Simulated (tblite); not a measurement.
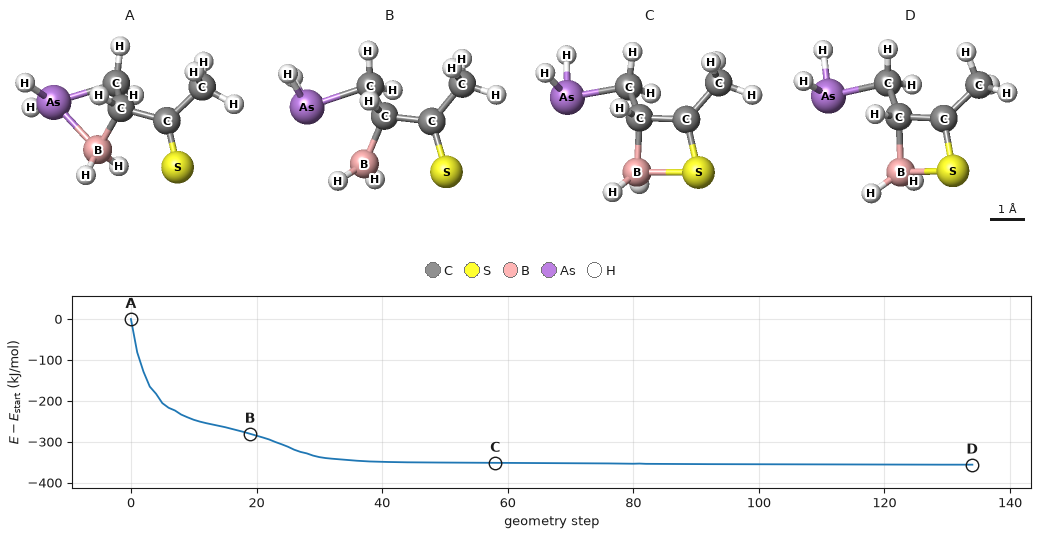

Frames of a relaxation of C4H10AsBS, marked on the history of the run. A ball-and-stick model, seen at a tilt.

Theory: GFN2-xTB geometry optimisation, gas phase (tblite). 

What happens along the run?

An H atom moves most after the best rigid fit: 1.79 Å. By element the largest moves are H 1.79 Å, B 1.09 Å, As 0.62 Å, S 0.44 Å, C 0.36 Å. Some distances before and after: As–B 2.025 → 3.559 Å, B–S 2.786 → 1.979 Å, B–C 2.157 → 2.848 Å, As–C 2.402 → 2.888 Å. New bonds form: B–S (2.79 → 1.98 Å). Bonds break: As–B (2.03 → 3.56 Å). Bond angles that change, for instance: B–C–C 88.2° → 125.1°, H–As–H 117.4° → 88.5°, C–C–As 86.4° → 110.2°. Among other motions, torsion angles change about C–C by about 30°. After 134 geometry steps the energy has fallen by 355.8 kJ/mol. Cost: 1.1 s on 1 thread of Arm Neoverse V1, with other jobs on the host. From step 0 to 19: an H atom moves most (0.91 Å), energy −280.4 kJ/mol. From step 19 to 58: an H atom moves most (0.79 Å), energy −71.1 kJ/mol. From step 58 to 134: an H atom moves most (0.90 Å), energy −4.33 kJ/mol.
